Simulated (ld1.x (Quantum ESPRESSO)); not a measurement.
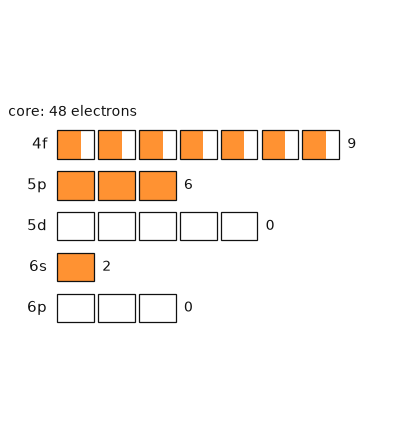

Figure 1. The valence shells of the reference configuration: a box for each of the 2l + 1 orbitals, shaded by the share of the shell that is filled, with the electron count at the right.

# Run report: Tb, pseudopotential generation

Terbium (Tb, Z = 65), core [Kr] 4d10 5s2, reference valence 4f9 5p6 5d0 6s2 6p0, valence charge 17. Level asked for: PAW potential, PBE, fully relativistic, made with ld1.x (Quantum ESPRESSO) 7.5.

### Input file
```
 &input
   title='Tb', zed=65., rel=2, dft='PBE', iswitch=3,
   config='[Xe] 4f9 5d0 6s2 6p0', rel_dist='average',
   nld=7, rlderiv=4.50, eminld=-4.0, emaxld=5.0, deld=0.02
 /
 &inputp
   pseudotype=3, lpaw=.true., tm=.true., lloc=-1, rcloc=2.45,
   nlcc=.true., new_core_ps=.true.,
   which_augfun='PSQ', rmatch_augfun=1.10,
   file_pseudopw='Tb.UPF', file_wfcaegen='ae.wfc', file_wfcncgen='nc.wfc', file_beta='beta', file_chi='chi', file_wfcusgen='us.wfc'
 /
8
6S  1  0   2.00   0.00  2.00  2.55  0.0
6S  1  0   0.00   2.45  2.00  2.55  0.0
5P  2  1   6.00   0.00  2.10  2.35  0.0
6P  3  1   0.00   0.00  2.10  2.35  0.0
5D  3  2   0.00   0.00  3.75  4.15  0.0
5D  3  2   0.00   1.35  3.75  4.15  0.0
4F  4  3   9.00   0.00  1.30  1.45  0.0
4F  4  3   0.00   0.20  1.30  1.45  0.0
 &test
   configts(1)='4f9 5p6 5d0 6s2 6p0'
 /
```

Launched with:
```bash
ld1.x < Tb.in > Tb.out
```

### The program's output
```
     Program LD1 v.7.5
 classical turning point too close to mesh           4           3           3
 classical turning point too close to mesh           4           3          -4
 classical turning point too close to mesh           5           2           2
 classical turning point too close to mesh           5           2          -3
     --------------------------- All-electron run ----------------------------

     Tb
     dirac relativistic calculation

     atomic number is 65.00
     dft =PBE   lsd =0 sic =0 latt =0  beta=0.20 tr2=1.0E-14
     Exchange-correlation= PBE
                           (   1   4   3   4   0   0   0)
     mesh =1263 r(mesh) =  99.54529 a.u. xmin = -7.00 dx = 0.01250
     1 Ry =  13.60569312 eV, c = 137.03599908

     n l j   nl                  e(Ry)          e(Ha)          e(eV)
     Spin orbit split results
     1 0 0.5 1S 1( 2.00)     -3807.6635     -1903.8317    -51805.9007
     2 0 0.5 2S 1( 2.00)      -630.8508      -315.4254     -8583.1629
     2 1 0.5 2P 1( 2.00)      -599.4437      -299.7219     -8155.8475
     2 1 1.5 2P 1( 4.00)      -544.5678      -272.2839     -7409.2223
     3 0 0.5 3S 1( 2.00)      -139.9165       -69.9583     -1903.6611
     3 1 0.5 3P 1( 2.00)      -126.2727       -63.1364     -1718.0281
     3 1 1.5 3P 1( 4.00)      -114.9439       -57.4720     -1563.8916
     4 0 0.5 4S 1( 2.00)       -27.7108       -13.8554      -377.0252
     4 1 0.5 4P 1( 2.00)       -22.3669       -11.1834      -304.3167
     4 1 1.5 4P 1( 4.00)       -19.8452        -9.9226      -270.0073
     3 2 1.5 3D 1( 4.00)       -91.4642       -45.7321     -1244.4338
     3 2 2.5 3D 1( 6.00)       -88.9928       -44.4964     -1210.8087
     5 0 0.5 5S 1( 2.00)        -3.4841        -1.7420       -47.4032
     5 1 0.5 5P 1( 2.00)        -2.0518        -1.0259       -27.9167
     5 1 1.5 5P 1( 4.00)        -1.7308        -0.8654       -23.5490
     4 2 1.5 4D 1( 4.00)       -11.0521        -5.5261      -150.3720
     4 2 2.5 4D 1( 6.00)       -10.5967        -5.2983      -144.1754
     4 3 2.5 4F 1( 3.86)        -0.2548        -0.1274        -3.4673
     4 3 3.5 4F 1( 5.14)        -0.1972        -0.0986        -2.6833
     5 2 1.5 5D 1( 0.00)        -0.1042        -0.0521        -1.4174
     5 2 2.5 5D 1( 0.00)        -0.0905        -0.0452        -1.2313
     6 0 0.5 6S 1( 2.00)        -0.2724        -0.1362        -3.7057
     6 1 0.5 6P 1( 0.00)        -0.0971        -0.0485        -1.3204
     6 1 1.5 6P 1( 0.00)        -0.0819        -0.0409        -1.1141
     Averaged results
     1 0     1S 1( 2.00)     -3807.6635     -1903.8317    -51805.9007
     2 0     2S 1( 2.00)      -630.8508      -315.4254     -8583.1629
     2 1     2P 1( 6.00)      -562.8598      -281.4299     -7658.0974
     3 0     3S 1( 2.00)      -139.9165       -69.9583     -1903.6611
     3 1     3P 1( 6.00)      -118.7202       -59.3601     -1615.2704
     4 0     4S 1( 2.00)       -27.7108       -13.8554      -377.0252
     4 1     4P 1( 6.00)       -20.6857       -10.3429      -281.4438
     3 2     3D 1(10.00)       -89.9814       -44.9907     -1224.2588
     5 0     5S 1( 2.00)        -3.4841        -1.7420       -47.4032
     5 1     5P 1( 6.00)        -1.8378        -0.9189       -25.0049
     4 2     4D 1(10.00)       -10.7789        -5.3894      -146.6540
     4 3     4F 1( 9.00)        -0.2219        -0.1110        -3.0193
     5 2     5D 1( 0.00)        -0.0960        -0.0480        -1.3057
     6 0     6S 1( 2.00)        -0.2724        -0.1362        -3.7057
     6 1     6P 1( 0.00)        -0.0869        -0.0435        -1.1829

     final scf error:  1.7E-15 reached in  31 iterations

     Etot =  -23437.751524 Ry,  -11718.875762 Ha, -318886.854733 eV

     Ekin =   25637.083315 Ry,   12818.541658 Ha,  348810.288158 eV
     Encl =  -57702.119609 Ry,  -28851.059804 Ha, -785077.331941 eV
     Eh   =    9141.760765 Ry,    4570.880382 Ha,  124379.991568 eV
     Exc  =    -514.475996 Ry,    -257.237998 Ha,   -6999.802518 eV

     normalization and overlap integrals

     s(1S/1S) =  1.000000  <r> =   0.0215  <r2> =    0.0006  r(max) =   0.0136
     s(2S/2S) =  1.000000  <r> =   0.0909  <r2> =    0.0098  r(max) =   0.0772
     s(2P/2P) =  1.000000  <r> =   0.0759  <r2> =    0.0071  r(max) =   0.0586
     s(2P/2P) =  1.000000  <r> =   0.0828  <r2> =    0.0084  r(max) =   0.0648
     s(3S/3S) =  1.000000  <r> =   0.2389  <r2> =    0.0654  r(max) =   0.2205
     s(3P/3P) =  1.000000  <r> =   0.2286  <r2> =    0.0608  r(max) =   0.2071
     s(3P/3P) =  1.000000  <r> =   0.2418  <r2> =    0.0678  r(max) =   0.2205
     s(4S/4S) =  1.000000  <r> =   0.5414  <r2> =    0.3311  r(max) =   0.5031
     s(4P/4P) =  1.000000  <r> =   0.5527  <r2> =    0.3479  r(max) =   0.5095
     s(4P/4P) =  1.000000  <r> =   0.5829  <r2> =    0.3866  r(max) =   0.5356
     s(3D/3D) =  1.000000  <r> =   0.2141  <r2> =    0.0539  r(max) =   0.1739
     s(3D/3D) =  1.000000  <r> =   0.2182  <r2> =    0.0559  r(max) =   0.1783
     s(5S/5S) =  1.000000  <r> =   1.3276  <r2> =    1.9859  r(max) =   1.1772
     s(5P/5P) =  1.000000  <r> =   1.5016  <r2> =    2.5693  r(max) =   1.3010
     s(5P/5P) =  1.000000  <r> =   1.6072  <r2> =    2.9480  r(max) =   1.3677
     s(4D/4D) =  1.000000  <r> =   0.6176  <r2> =    0.4431  r(max) =   0.5423
     s(4D/4D) =  1.000000  <r> =   0.6284  <r2> =    0.4585  r(max) =   0.5491
     s(4F/4F) =  1.000000  <r> =   0.8985  <r2> =    1.1277  r(max) =   0.5561
     s(4F/4F) =  1.000000  <r> =   0.9213  <r2> =    1.2039  r(max) =   0.5561
     s(5D/5D) =  1.000000  <r> =   3.3581  <r2> =   14.5175  r(max) =   2.0920
     s(5D/5D) =  1.000000  <r> =   3.5366  <r2> =   16.1516  r(max) =   2.1719
     s(6S/6S) =  1.000000  <r> =   4.1644  <r2> =   19.7682  r(max) =   3.5364
     s(6P/6P) =  1.000000  <r> =   5.7005  <r2> =   37.5813  r(max) =   4.5980
     s(6P/6P) =  1.000000  <r> =   6.0941  <r2> =   42.9333  r(max) =   4.8945

     ------------------------ End of All-electron run ------------------------

     --------------------- Generating PAW atomic setup --------------------

      Generating local potential from pseudized AE potential:
      Matching radius rcloc =   2.4500

      Local pseudo, rcloc= 2.461 Estimated cut-off energy=     4.12 Ry

      Computing core charge for nlcc:

       r > 0.81 : true rho core
      Core charge pseudized with two Bessel functions
      Integrated core pseudo-charge :  27.53

     Fully relativistic calculation: |psi|^2

     Wfc 6S LC norm =  0.99997432 SC norm =  0.00002485 missing  0.00000083
     Speed at rcutus      0.417 a.u.,  v/c =  0.003040,  (v/c)^2 =  0.00000924

     Wfc 5P LC norm =  0.99979001 SC norm =  0.00020999 missing  0.00000000
     Speed at rcutus      0.326 a.u.,  v/c =  0.002381,  (v/c)^2 = -0.00000567

     Wfc 5P LC norm =  0.99981585 SC norm =  0.00018414 missing  0.00000000
     Speed at rcutus      0.254 a.u.,  v/c =  0.001857,  (v/c)^2 = -0.00000345

     Wfc 6P LC norm =  0.99998712 SC norm =  0.00001281 missing  0.00000007
     Speed at rcutus      0.183 a.u.,  v/c =  0.001338,  (v/c)^2 =  0.00000179

     Wfc 6P LC norm =  0.99998860 SC norm =  0.00000982 missing  0.00000158
     Speed at rcutus      0.121 a.u.,  v/c =  0.000882,  (v/c)^2 =  0.00000078

     Wfc 5D LC norm =  0.99995204 SC norm =  0.00004795 missing  0.00000001
     Speed at rcutus      0.225 a.u.,  v/c =  0.001640,  (v/c)^2 =  0.00000269

     Wfc 5D LC norm =  0.99995659 SC norm =  0.00004219 missing  0.00000122
     Speed at rcutus      0.235 a.u.,  v/c =  0.001713,  (v/c)^2 =  0.00000293

     Wfc 4F LC norm =  0.99946380 SC norm =  0.00053620 missing  0.00000000
     Speed at rcutus      1.041 a.u.,  v/c =  0.007598,  (v/c)^2 =  0.00005774

     Wfc 4F LC norm =  0.99947751 SC norm =  0.00052247 missing  0.00000002
     Speed at rcutus      1.065 a.u.,  v/c =  0.007771,  (v/c)^2 =  0.00006038
      Wfc-us  6S rcutus= 2.523  Estimated cut-off energy=    18.36 Ry
      Wfc-us  6S rcutus= 2.523  Estimated cut-off energy=     9.31 Ry
      Wfc-us  5P rcutus= 2.341  Estimated cut-off energy=    15.52 Ry
      Wfc-us  5P rcutus= 2.341  Estimated cut-off energy=    15.31 Ry
      Wfc-us  6P rcutus= 2.341  Estimated cut-off energy=    28.51 Ry
      Wfc-us  6P rcutus= 2.341  Estimated cut-off energy=    27.32 Ry
      Wfc-us  5D rcutus= 4.160  Estimated cut-off energy=     6.66 Ry
      Wfc-us  5D rcutus= 4.160  Estimated cut-off energy=     6.63 Ry
      Wfc-us  5D rcutus= 4.160  Estimated cut-off energy=     6.98 Ry
      Wfc-us  5D rcutus= 4.160  Estimated cut-off energy=     6.92 Ry
      Wfc-us  4F rcutus= 1.456  Estimated cut-off energy=    75.07 Ry
      Wfc-us  4F rcutus= 1.456  Estimated cut-off energy=    74.98 Ry
      Wfc-us  4F rcutus= 1.456  Estimated cut-off energy=    83.67 Ry
      Wfc-us  4F rcutus= 1.456  Estimated cut-off energy=    81.54 Ry

     Required augmentation: PSQ   radius:    1.100000

     Q pseudized with Bessel functions
     Expected ecutrho=     461.2062 due to l1=  3   l2=  3

 %%%%%%%%%%%%%%%%%%%%%%%%%%%%%%%%%%%%%%%%%%%%%%%%%%%%%%%%%%%%%%%%%%%%%%%%%%%%%%
     Error in routine new_paw_hamiltonian (1):
     negative rho
 %%%%%%%%%%%%%%%%%%%%%%%%%%%%%%%%%%%%%%%%%%%%%%%%%%%%%%%%%%%%%%%%%%%%%%%%%%%%%%

     stopping ...
```

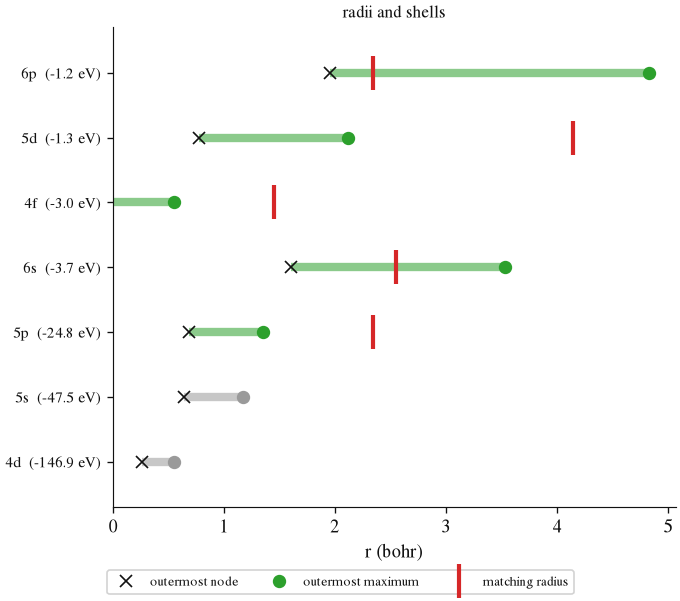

Figure 2. Outer shells of the all-electron reference atom: each bar runs from the outermost node (or the nucleus) to the outermost maximum of u(r); the tick is the radius chosen for the pseudo-wave. Shells without a tick have no pseudo-wave of their own. Levels, nodes and maxima are from ld1.x, scalar-relativistic.

- Radii against the shells: 5p: 2.35 bohr, outside the maximum; 6s: 2.55 bohr, between node and maximum; 4f: 1.45 bohr, outside the maximum; 5d: 4.15 bohr, outside the maximum; 6p: 2.35 bohr, between node and maximum.

### Outcome

```
quantity                      value
 outcome        ended with an error
hardware  1 CPU thread, shared host
```

### What went wrong

The generator stopped with the message “new_paw_hamiltonian: negative rho”. In words: the spherical valence density built from the smooth waves and the augmentation charge turned negative at some radius.

Time and hardware: the calculation behind this lasted 0.32 s of wall time on one thread (processor not recorded).
